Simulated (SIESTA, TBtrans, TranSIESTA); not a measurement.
# Transport through Pb(111) with the stacking steps - + -, part 2 of 3

Aim: how much does the transmission of Pb(111) with the stacking steps - + - hang on the level of theory, and what does each level cost? The current runs along the third cell vector; the first and last atoms are layers of the leads.

SIESTA 5.4.2, TranSIESTA 5.4.2 and TBtrans 5.4.2; PBE, numerical atomic orbitals (DZP), PseudoDojo norm-conserving files converted to PSML; other levels are named step by step (the session's first sound run).

So far. Step 2 (The electrode): SIESTA lists orbital radii in bohr. The longest on the lead's atoms, 7.64 bohr, is 4.04 Å, so two such orbitals overlap up to 8.09 Å; the nearest atoms of layers two apart are 11.80 Å apart. The projectors of the pseudopotentials let the Hamiltonian reach a little farther than the overlap. Step 3 (Self-consistent junction, 0 V, case PBE, DZP): The open region is not held to a fixed charge; it ends 8.3e-4 electron under neutrality, which is small.

### Step 4. Transmission at zero bias, case PBE, DZP

This step: PBE, numerical atomic orbitals (DZP), PseudoDojo norm-conserving files converted to PSML; open system by non-equilibrium Green functions (TBtrans 5.4.2).

T(E) comes from the Green function of the saved Hamiltonian with both leads attached, energy by energy.

Input file TBT.fdf:

```
TS.Voltage 0 eV
%block TBT.k
  14 0 0 0.0
  0 14 0 0.0
  0 0 1 0.0
%endblock TBT.k
%block TBT.Contour.line
  from -1.02 eV to 1.02 eV
  delta 0.04 eV
  method mid-rule
%endblock TBT.Contour.line
TBT.T.Bulk true
TBT.DOS.Gf true
TBT.T.Eig 0
TBT.Elecs.Eta 0.0001 eV
%include DEV.fdf
```

Command:

```
$ OMP_NUM_THREADS=1 mpirun -n 4 tbtrans TBT.fdf > dzp.tbt0.out
```

Output:

```text
[set-up: chosen lines alone; mixer, timer, moment and ruler lines and repeats of a warning are left out throughout]
                           *  WELCOME TO TBtrans  *
reinit: Reading from file TBT.fdf
reinit: System Label: DEV
tbt: Number of transport k-points = 100
tbt: Electronic temperature (reference)             =  300.0000 K
tbt: No applied bias
tbt:           >> Electrodes <<
tbt: >> Left
tbt:   Chemical shift                               =    0.000000 eV
tbt:   Electronic temperature                       =  300.000000 K
tbt:   Electrode self-energy imaginary Eta          =  0.1000E-03 eV
tbt: >> Right
tbt:   Chemical shift                               =    0.000000 eV
tbt:   Electronic temperature                       =  300.000000 K
tbt:   Electrode self-energy imaginary Eta          =  0.1000E-03 eV
ts:              >> TBtrans contour <<
 Left principal cell is perfect!
 Right principal cell is perfect!
Region (10): [A]-device
  [ 4 -- 13 ]
  [ 1 -- 3 ]
  [ 4 -- 5 ]
  [ 14 -- 16 ]
  [ 12 -- 13 ]
Region (6): [TRI] device region
tbt: [memory] sum of electrode and sparse: 5.883 MB
tbt: Estimated file size of DEV.TBT.nc: 5.669 MB
[...]
Currents (ensure entire Fermi function window):
Left -> Right, V [V] / I [A]:  0.00000     V /  0.00000     A
Left -> Right, V [V] / P [W]:  0.00000     V /  0.00000     W
```

Wall time 30 s (4 MPI ranks of Arm Neoverse V1, shared host); peak memory 0.18 GiB.

Numbers from this step:

```
transmission at the Fermi level : 1.049
open channels of the lead       : 1.229
conductance                     : 1.057 G₀
conductance per area            : 7.47e14 S/m²
```

One spin. Transmission against energy, zero at the Fermi level:

```tsv
energy (eV)	transmission
-1.000	0.936
-0.880	0.919
-0.760	0.901
-0.640	0.958
-0.520	0.981
-0.440	0.992
-0.400	0.991
-0.280	0.948
-0.160	1.000
-0.040	1.04
0.000	1.05
0.040	1.08
0.080	1.09
0.160	1.07
0.280	1.07
0.400	1.05
0.520	1.06
0.640	0.970
0.760	1.03
0.880	1.15
1.000	1.17
```

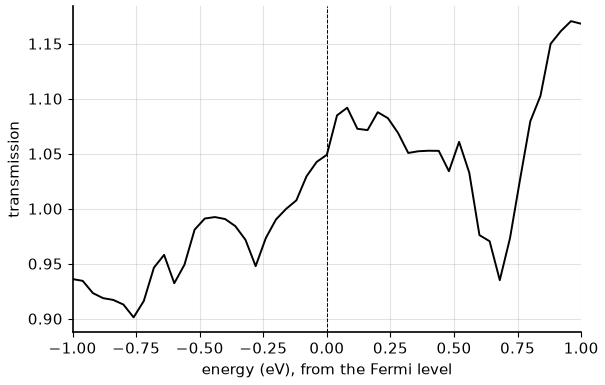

Transmission, plotted against energy.

At the mean Fermi level; k in fractions of b1, b2. Transmission by k, the first 40 of 100 rows:

```tsv
k1	k2	weight	t
-0.4286	-4.38e-18	0.0102	0.9204
-0.3571	3.06e-17	0.0102	1.582
-0.2857	-3.45e-18	0.0102	1.893
-0.2143	-2.19e-18	0.0102	0.9998
-0.1429	-1.73e-18	0.0102	0.9999
-0.07143	-8.63e-19	0.0102	0.9999
0	0	0.005102	1
0.5	-2.40e-18	0.005102	4.90e-6
-0.4286	0.07143	0.0102	0.5399
-0.3571	0.07143	0.0102	0.9597
-0.2857	0.07143	0.0102	1.866
-0.2143	0.07143	0.0102	0.9279
-0.1429	0.07143	0.0102	0.9999
-0.07143	0.07143	0.0102	0.9999
0	0.07143	0.0102	0.9999
0.07143	0.07143	0.0102	0.9999
0.1429	0.07143	0.0102	0.9999
0.2143	0.07143	0.0102	0.9999
0.2857	0.07143	0.0102	0.9279
0.3571	0.07143	0.0102	1.866
0.4286	0.07143	0.0102	0.9597
0.5	0.07143	0.0102	0.5399
-0.4286	0.1429	0.0102	7.20e-8
-0.3571	0.1429	0.0102	0.9756
-0.2857	0.1429	0.0102	0.974
-0.2143	0.1429	0.0102	1.629
-0.1429	0.1429	0.0102	0.9997
-0.07143	0.1429	0.0102	0.9999
0	0.1429	0.0102	0.9999
0.07143	0.1429	0.0102	0.9999
0.1429	0.1429	0.0102	0.9999
0.2143	0.1429	0.0102	0.9999
0.2857	0.1429	0.0102	0.9997
0.3571	0.1429	0.0102	1.629
0.4286	0.1429	0.0102	0.974
0.5	0.1429	0.0102	0.9756
-0.4286	0.2143	0.0102	1.423
-0.3571	0.2143	0.0102	1.423
-0.2857	0.2143	0.0102	0.3873
-0.2143	0.2143	0.0102	0.9998
```

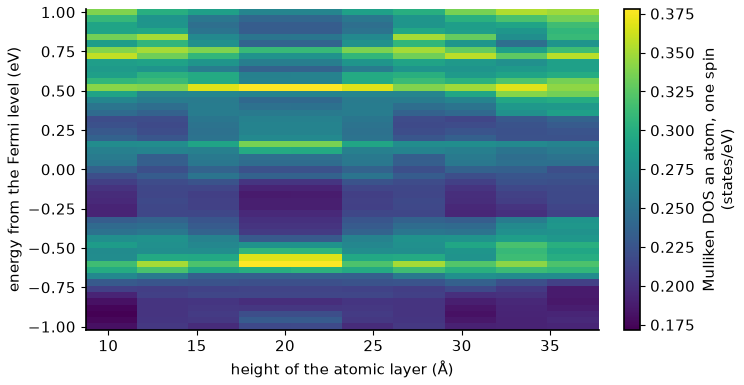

Mulliken DOS an atom, one spin over height of the atomic layer and energy from the Fermi level.

One spin. Table of open channels of the lead by energy, zero at the Fermi level:

```tsv
energy (eV)	open channels of the lead
-1.000	1.05
-0.920	1.05
-0.800	1.05
-0.720	1.14
-0.600	1.23
-0.520	1.29
-0.400	1.26
-0.320	1.26
-0.200	1.17
-0.120	1.23
0.000	1.23
0.120	1.26
0.200	1.26
0.320	1.26
0.400	1.35
0.480	1.44
0.600	1.38
0.720	1.32
0.800	1.41
0.880	1.47
1.000	1.54
```

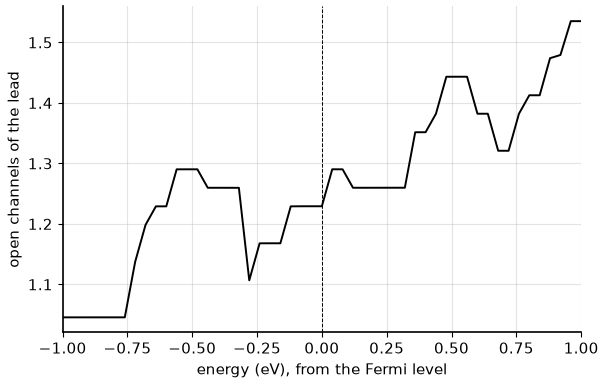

Open channels of the lead, plotted against energy.

One spin; device region. The density of states, device by energy, zero at the Fermi level; read off at these points:

```tsv
energy (eV)	density of states, device (states/eV)
-1.000	2.00
-0.880	1.96
-0.760	2.09
-0.640	3.05
-0.600	3.40
-0.520	2.86
-0.400	2.45
-0.280	2.05
-0.160	2.05
-0.040	2.33
0.000	2.29
0.040	2.47
0.160	2.88
0.280	2.36
0.400	2.57
0.520	3.57
0.640	2.68
0.760	3.27
0.840	2.99
0.880	2.72
1.000	3.08
```

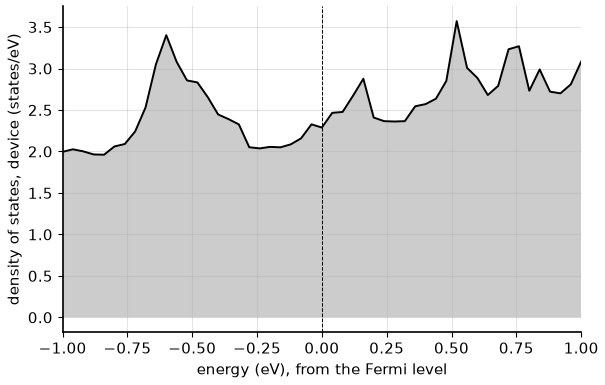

Density of states, device against energy.

The conductance is 1.06 G0. By hand: With G0 = 2e²/h = 77.48 µS, G = 1.06 × 77.48 µS = 81.9 µS, a resistance of 12.2 kΩ a cell. Per area that is a resistance of 0.00134 Ω µm², or 0.205 fΩ m² once the contact resistance of the lead's 1.248 channels (thermal mean) is taken off.

### Step 5. Self-consistent junction, 0 V, case functional LDA

This step: LDA, numerical atomic orbitals (DZP), PseudoDojo norm-conserving files converted to PSML; open system by non-equilibrium Green functions (TranSIESTA 5.4.2).

Changed here: functional LDA. The functional moves the levels of the channel against the Fermi level. The electrode was run again at this level first.

Input file DEV.fdf:

```
SystemLabel DEV
NumberOfAtoms 16
NumberOfSpecies 1
%block ChemicalSpeciesLabel
  1 82 Pb
%endblock ChemicalSpeciesLabel
LatticeConstant 1.0 Ang
%block LatticeVectors
  3.556747 0.000000 0.000000
  1.778374 3.080233 0.000000
  0.000000 0.000000 46.465150
%endblock LatticeVectors
AtomicCoordinatesFormat Ang
%block AtomicCoordinatesAndAtomicSpecies
  0.000000 0.000000 1.452036 1
  1.778374 1.026744 4.356108 1
  3.556747 2.053489 7.260180 1
  0.000000 0.000000 10.164251 1
  1.778374 1.026744 13.068323 1
  3.556747 2.053489 15.972395 1
  1.778374 1.026744 18.876467 1
  3.556747 2.053489 21.780539 1
  1.778374 1.026744 24.684611 1
  3.556747 2.053489 27.588683 1
  0.000000 0.000000 30.492754 1
  1.778374 1.026744 33.396826 1
  3.556747 2.053489 36.300898 1
  0.000000 0.000000 39.204970 1
  1.778374 1.026744 42.109042 1
  3.556747 2.053489 45.013114 1
%endblock AtomicCoordinatesAndAtomicSpecies
XC.Functional LDA
XC.Authors PW92
PAO.BasisSize DZP
PAO.EnergyShift 0.01 Ry
PAO.SplitNorm 0.15
Mesh.Cutoff 250 Ry
ElectronicTemperature 300 K
Spin non-polarized
MaxSCFIterations 200
SCF.MustConverge true
SCF.DM.Tolerance 0.002
SCF.H.Tolerance 0.03 eV
TS.SCF.DM.Tolerance 0.0001
TS.SCF.H.Tolerance 2.205e-04 Ry
SCF.Mixer.Method Pulay
SCF.Mixer.Weight 0.05
SCF.Mixer.History 10
WriteMullikenPop 1
%block kgrid.MonkhorstPack
  8 0 0 0.0
  0 8 0 0.0
  0 0 2 0.0
%endblock kgrid.MonkhorstPack
%block TS.Elecs
  Left
  Right
%endblock TS.Elecs
%block TS.Elec.Left
  HS ELEC.TSHS
  DM-init bulk
  chemical-potential Left
  semi-inf-direction -A3
  electrode-position 1
  bulk true
  Eta 0.0001 eV
  Out-of-core true
  tbt.Out-of-core false
%endblock TS.Elec.Left
%block TS.Elec.Right
  HS ELEC.TSHS
  DM-init bulk
  chemical-potential Right
  semi-inf-direction +A3
  electrode-position end -1
  bulk true
  Eta 0.0001 eV
  Out-of-core true
  tbt.Out-of-core false
%endblock TS.Elec.Right
%block TS.ChemPots
  Left
  Right
%endblock TS.ChemPots
%block TS.ChemPot.Left
  mu V/2
  contour.eq
    begin
      C-Left
      T-Left
    end
%endblock TS.ChemPot.Left
%block TS.Contour.C-Left
  part circle
  from -40.0 eV + V/2 to -10 kT + V/2
  points 25
  method g-legendre
%endblock TS.Contour.C-Left
%block TS.Contour.T-Left
  part tail
  from prev to inf
  points 10
  method g-fermi
%endblock TS.Contour.T-Left
%block TS.ChemPot.Right
  mu -V/2
  contour.eq
    begin
      C-Right
      T-Right
    end
%endblock TS.ChemPot.Right
%block TS.Contour.C-Right
  part circle
  from -40.0 eV - V/2 to -10 kT - V/2
  points 25
  method g-legendre
%endblock TS.Contour.C-Right
%block TS.Contour.T-Right
  part tail
  from prev to inf
  points 10
  method g-fermi
%endblock TS.Contour.T-Right
TS.Elecs.Neglect.Principal true
TS.Contours.Eq.Pole 2.5 eV
%block TS.Contours.nEq
  neq
%endblock TS.Contours.nEq
%block TS.Contour.nEq.neq
  part line
  from -|V|/2 - 5 kT to |V|/2 + 5 kT
  delta 0.02 eV
  method mid-rule
%endblock TS.Contour.nEq.neq
Diag.ParallelOverK true
SaveElectrostaticPotential true
DM.UseSaveDM true
SolutionMethod transiesta
TS.Voltage 0 eV
TS.SCF.dQ.Converge false
TS.Contours.nEq.Eta 0.005 eV
```

Command:

```
$ OMP_NUM_THREADS=1 mpirun -n 4 siesta DEV.fdf > lda.scf0.out
```

Output:

```text
[...]
initatomlists: Number of atoms, orbitals, and projectors:     16   288   288
siesta: k-grid: Number of k-points = 77
ts: Voltage                                         =    0.0000 Volts
Attempting to read DM, EDM from TSDE file... Failed...
Attempting to read DM from file... Failed...
InitMesh: MESH = 30 x 30 x 450 = 405000
[...]
iscf     Eharris(eV)        E_KS(eV)     FreeEng(eV)     dDmax    Ef(eV) dHmax(eV)
[...]
ts-scf:   14   -33855.237184   -33855.264669   -33855.264669  0.000406 -3.962727  0.008740
[...]
ts-scf:   16   -33855.262282   -33855.261235   -33855.261235  0.000096 -3.962727  0.005038
ts-q:   139.449    41.451     0.550    41.451     0.549 -0.109E-02
ts-scf:   17   -33855.261238   -33855.261233   -33855.261233  0.000015 -3.962727  0.002668
[...]
SCF Convergence by DM+H criterion
max |DM_out - DM_in|         :     0.0000149934
max |H_out - H_in|      (eV) :     0.0026681793
     Q(TS) - Q(dev)          :    -0.0010853962
SCF cycle converged after 17 iterations
Total charge                  [Q]  :    223.99891
Excess charge                [dQ]  : -1.08540E-03
siesta:         Total =  -30576.960537
siesta:         Fermi =      -3.962727
Job completed
```

It took 85 s on 4 MPI ranks; peak memory 0.96 GiB.

The open region is not held to a fixed charge; it ends 0.0011 electron under neutrality, which is small.

### Step 6. T(E) at 0 V, case functional LDA

This step: LDA, numerical atomic orbitals (DZP), PseudoDojo norm-conserving files converted to PSML; open system by non-equilibrium Green functions (TBtrans 5.4.2).

TBT.fdf is that of step 4.

Command:

```
$ OMP_NUM_THREADS=1 mpirun -n 4 tbtrans TBT.fdf > lda.tbt0.out
```

Output:

```text
[set-up: chosen lines alone; mixer, timer, moment and ruler lines and repeats of a warning are left out throughout]
                           *  WELCOME TO TBtrans  *
reinit: Reading from file TBT.fdf
reinit: System Label: DEV
tbt: Number of transport k-points = 100
tbt: Electronic temperature (reference)             =  300.0000 K
tbt: No applied bias
tbt:           >> Electrodes <<
tbt: >> Left
tbt:   Chemical shift                               =    0.000000 eV
tbt:   Electronic temperature                       =  300.000000 K
[...]
tbt:   Electronic temperature                       =  300.000000 K
tbt:   Electrode self-energy imaginary Eta          =  0.1000E-03 eV
ts:              >> TBtrans contour <<
 Left principal cell is perfect!
 Right principal cell is perfect!
Region (10): [A]-device
  [ 4 -- 13 ]
  [ 1 -- 3 ]
  [ 4 -- 5 ]
  [ 14 -- 16 ]
  [ 12 -- 13 ]
Region (6): [TRI] device region
tbt: [memory] sum of electrode and sparse: 5.883 MB
tbt: Estimated file size of DEV.TBT.nc: 5.669 MB
[...]
Currents (ensure entire Fermi function window):
Left -> Right, V [V] / I [A]:  0.00000     V /  0.00000     A
Left -> Right, V [V] / P [W]:  0.00000     V /  0.00000     W
```

Elapsed: 29 s, on 4 MPI ranks; peak memory 0.18 GiB.

One spin. The transmission by energy, zero at the Fermi level:

```tsv
energy (eV)	transmission
-1.000	0.929
-0.880	0.918
-0.760	0.901
-0.640	0.924
-0.520	0.979
-0.480	0.990
-0.400	0.985
-0.280	0.957
-0.160	0.998
-0.040	1.03
0.000	1.04
0.040	1.07
0.160	1.08
0.200	1.08
0.280	1.06
0.400	1.04
0.520	1.05
0.640	0.928
0.760	0.997
0.880	1.13
1.000	1.16
```

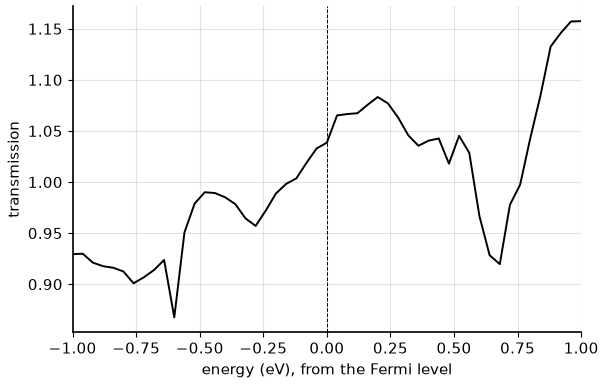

Transmission against energy.

The conductance is 1.04 G0, 1.2 % under that of the case PBE, DZP. By hand: Mott's formula S = −(π²k²T/3e) d ln T/dE has the factor 7.33 µV/K × eV at 300 K; T(−0.05 eV) = 1.029 and T(+0.05 eV) = 1.066 give a slope of 0.345 per eV and S ≈ -2.53 µV/K, against -2.20 from the full integral. Per area that is a resistance of 0.00135 Ω µm², or 0.219 fΩ m² once the contact resistance of the lead's 1.245 channels (thermal mean) is taken off.

### Step 7. Self-consistent junction, 0 V, case energy shift 0.02 Ry

This step: PBE, numerical atomic orbitals (DZP), PseudoDojo norm-conserving files converted to PSML; open system by non-equilibrium Green functions (TranSIESTA 5.4.2).

Changed here: energy shift 0.02 Ry. The energy shift sets how far the orbitals reach: a smaller one gives longer tails, which matter for tunnelling. The electrode was run again at this level first.

DEV.fdf, as its differences from that of step 5:

```diff
@@ -31,6 +31,6 @@
 %endblock AtomicCoordinatesAndAtomicSpecies
-XC.Functional LDA
-XC.Authors PW92
+XC.Functional GGA
+XC.Authors PBE
 PAO.BasisSize DZP
-PAO.EnergyShift 0.01 Ry
+PAO.EnergyShift 0.02 Ry
 PAO.SplitNorm 0.15
```

Command:

```
$ OMP_NUM_THREADS=1 mpirun -n 4 siesta DEV.fdf > short.scf0.out
```

Output:

```text
[...]
initatomlists: Number of atoms, orbitals, and projectors:     16   288   288
siesta: k-grid: Number of k-points = 77
ts: Voltage                                         =    0.0000 Volts
Attempting to read DM, EDM from TSDE file... Failed...
Attempting to read DM from file... Failed...
InitMesh: MESH = 30 x 30 x 450 = 405000
[...]
iscf     Eharris(eV)        E_KS(eV)     FreeEng(eV)     dDmax    Ef(eV) dHmax(eV)
[...]
ts-scf:   11   -33893.899363   -33893.896819   -33893.896819  0.000261 -3.159375  0.007406
[...]
ts-scf:   13   -33893.899259   -33893.898187   -33893.898187  0.000057 -3.159375  0.007700
ts-q:   139.446    41.447     0.553    41.447     0.553 -0.905E-03
ts-scf:   14   -33893.902230   -33893.900129   -33893.900129  0.000072 -3.159375  0.002125
[...]
SCF Convergence by DM+H criterion
max |DM_out - DM_in|         :     0.0000718643
max |H_out - H_in|      (eV) :     0.0021245443
     Q(TS) - Q(dev)          :    -0.0009049231
SCF cycle converged after 14 iterations
Total charge                  [Q]  :    223.99910
Excess charge                [dQ]  : -9.04923E-04
siesta:         Total =  -30618.747421
siesta:         Fermi =      -3.159375
Job completed
```

Elapsed: 73 s, on 4 MPI ranks; peak memory 0.87 GiB.

The open region is not held to a fixed charge; it ends 9.0e-4 electron under neutrality, which is small.

### Step 8. Transmission at zero bias, case energy shift 0.02 Ry

This step: PBE, numerical atomic orbitals (DZP), PseudoDojo norm-conserving files converted to PSML; open system by non-equilibrium Green functions (TBtrans 5.4.2).

TBT.fdf is that of step 6.

Command:

```
$ OMP_NUM_THREADS=1 mpirun -n 4 tbtrans TBT.fdf > short.tbt0.out
```

Output:

```text
[set-up: chosen lines alone; mixer, timer, moment and ruler lines and repeats of a warning are left out throughout]
                           *  WELCOME TO TBtrans  *
reinit: Reading from file TBT.fdf
reinit: System Label: DEV
tbt: Number of transport k-points = 100
tbt: Electronic temperature (reference)             =  300.0000 K
tbt: No applied bias
tbt:           >> Electrodes <<
tbt: >> Left
tbt:   Chemical shift                               =    0.000000 eV
tbt:   Electronic temperature                       =  300.000000 K
[...]
tbt:   Electronic temperature                       =  300.000000 K
tbt:   Electrode self-energy imaginary Eta          =  0.1000E-03 eV
ts:              >> TBtrans contour <<
 Left principal cell is perfect!
 Right principal cell is perfect!
Region (10): [A]-device
  [ 4 -- 13 ]
  [ 1 -- 3 ]
  [ 4 -- 5 ]
  [ 14 -- 16 ]
  [ 12 -- 13 ]
Region (6): [TRI] device region
tbt: [memory] sum of electrode and sparse: 4.595 MB
tbt: Estimated file size of DEV.TBT.nc: 5.668 MB
[...]
Currents (ensure entire Fermi function window):
Left -> Right, V [V] / I [A]:  0.00000     V /  0.00000     A
Left -> Right, V [V] / P [W]:  0.00000     V /  0.00000     W
```

Wall time 31 s (4 MPI ranks); peak memory 0.18 GiB.

One spin. Table of transmission by energy, zero at the Fermi level:

```tsv
energy (eV)	transmission
-1.000	0.935
-0.920	0.921
-0.800	0.913
-0.720	0.913
-0.640	0.951
-0.600	0.927
-0.520	0.977
-0.440	0.989
-0.400	0.988
-0.320	0.969
-0.200	0.990
-0.120	1.01
0.000	1.05
0.080	1.08
0.120	1.07
0.200	1.08
0.320	1.05
0.400	1.06
0.480	1.02
0.520	1.06
0.600	0.971
0.720	0.985
0.800	1.07
0.880	1.15
1.000	1.17
```

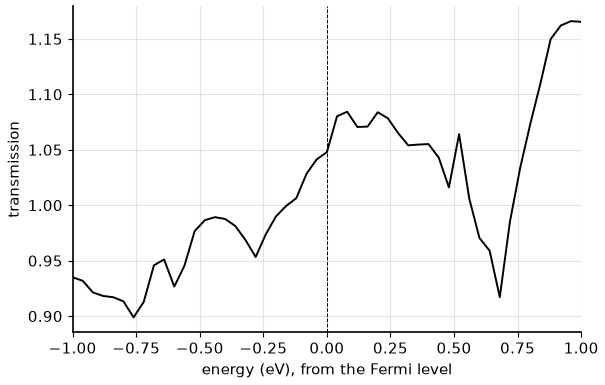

Transmission against energy.

The conductance is 1.05 G0, within 0.5 % of that of the case PBE, DZP. Per area that is a resistance of 0.00134 Ω µm², or 0.206 fΩ m² once the contact resistance of the lead's 1.246 channels (thermal mean) is taken off.

### Step 9. Self-consistent junction, 0 V, case basis TZP, energy shift 0.002 Ry

This step: PBE, numerical atomic orbitals (TZP), PseudoDojo norm-conserving files converted to PSML; open system by non-equilibrium Green functions (TranSIESTA 5.4.2).

Changed here: basis TZP, energy shift 0.002 Ry. A smaller basis is cheaper as a rule and a larger one more complete; the conductance shows what that is worth. The electrode was run again at this level first.

DEV.fdf, as its differences from that of step 7:

```diff
@@ -33,4 +33,4 @@
 XC.Authors PBE
-PAO.BasisSize DZP
-PAO.EnergyShift 0.02 Ry
+PAO.BasisSize TZP
+PAO.EnergyShift 0.002 Ry
 PAO.SplitNorm 0.15
```

Command:

```
$ OMP_NUM_THREADS=1 mpirun -n 4 siesta DEV.fdf > long.scf0.out
```

Output:

```text
[...]
initatomlists: Number of atoms, orbitals, and projectors:     16   352   288
siesta: k-grid: Number of k-points = 77
ts: Voltage                                         =    0.0000 Volts
Attempting to read DM, EDM from TSDE file... Failed...
Attempting to read DM from file... Failed...
InitMesh: MESH = 30 x 30 x 450 = 405000
[...]
iscf     Eharris(eV)        E_KS(eV)     FreeEng(eV)     dDmax    Ef(eV) dHmax(eV)
[...]
ts-scf:   17   -33914.289652   -33914.290951   -33914.290951  0.000134 -4.474310  0.004348
[...]
ts-scf:   19   -33914.293298   -33914.291404   -33914.291404  0.000130 -4.474310  0.003875
ts-q:   139.560    41.558     0.440    41.558     0.440 -0.195E-02
ts-scf:   20   -33914.290818   -33914.291120   -33914.291120  0.000083 -4.474310  0.002913
[...]
SCF Convergence by DM+H criterion
max |DM_out - DM_in|         :     0.0000828568
max |H_out - H_in|      (eV) :     0.0029127245
     Q(TS) - Q(dev)          :    -0.0019502555
SCF cycle converged after 20 iterations
Total charge                  [Q]  :    223.99805
Excess charge                [dQ]  : -1.95026E-03
siesta:         Total =  -30640.098573
siesta:         Fermi =      -4.474310
Job completed
```

The job ended after 5.3 min (4 MPI ranks; peak memory 1.6 GiB).

The open region is not held to a fixed charge; it ends 0.0019 electron under neutrality, which is small.

(Part 2 of 3 ends here.)

[Logs are printed without paths, hosts, clocks, repeated set-up lines and the standing remarks that a program may print on its own settings, such as how far it seeks lower states.]

[Hosts, paths, dates, database ids (printed as entryN), source tags and the programs' standing remarks are cut or masked in the printed files.]

[The hand estimate by Mott's formula is printed only where it lies within 25 % of the full integral.]
